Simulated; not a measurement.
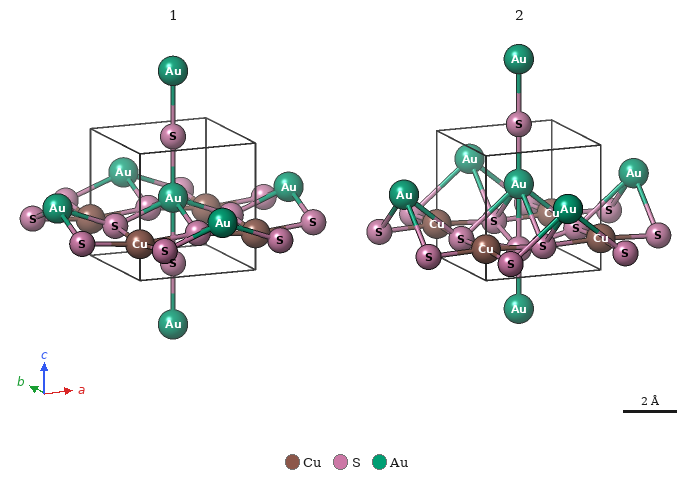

Two geometries of crystalline CuAuS₃ (built on the tetragonal perovskite type), drawn at one scale. One is the start of a relaxation, the other its converged end. Style: ball-and-stick. Shown: the cell of the calculation, slightly off an axis.

These are results of DFT PBE, scalar-relativistic, plane waves, PAW, not measurements. (plane-wave cutoff 420 eV; k-point mesh 8 × 8 × 8; occupations gaussian; smearing width 0.1 eV; no spin polarisation; cell and atoms relaxed; force threshold 0.01 eV/Å; at most 80 steps)

Question: Which of the two is the end point?

Answer: Structure 2 is the relaxed one. Case: tetragonal perovskite type (P4mm, No. 99). The Au atom moves most relative to the cell: 0.57 Å along +c. Largest moves by element: Au 0.57 Å, S 0.56 Å, Cu 0.17 Å. The volume changes by −2.7 %, with a = b 4.751 → 4.723 Å (−0.6 %), c 4.909 → 4.834 Å (−1.5 %). Some distances before and after: Au–S 2.535 → 3.046 Å, S–S 2.897 → 2.435 Å, Au–S 2.367 → 2.314 Å, Cu–S 2.386 → 2.363 Å. Among the angles between lasting bonds that change: S–Cu–S 169.2° → 175.4°, Cu–S–Cu 169.2° → 175.4°. The space group stays P4mm (No. 99). After 11 accepted moves (13 points after the start) the energy has fallen by 0.241 eV per cell of the calculation. Largest force component: 0.35 eV/Å at the start, 0.0007 eV/Å at the end. The pressure goes from 0.07 to 0.01 GPa. The line search rejected the trial step at point 7 of the run, counted from 0. At 1 point the geometry stayed and the basis and grid were re-selected for the new cell (energy shift of 0.6 meV per cell of the calculation at most each time).

Run time: the PBE cell relaxation behind this (5 atoms in its input) took 7.5 min of wall time on one thread of Arm Neoverse V1, with a peak memory of 0.5 GiB. Launch command: `dft run input.yaml --threads 1 --pin off --max-ram 2560MiB --backend cpu --events-out ev --progress --plain --runs-dir out`. The host was shared, so the time is rough. The program was a development build.
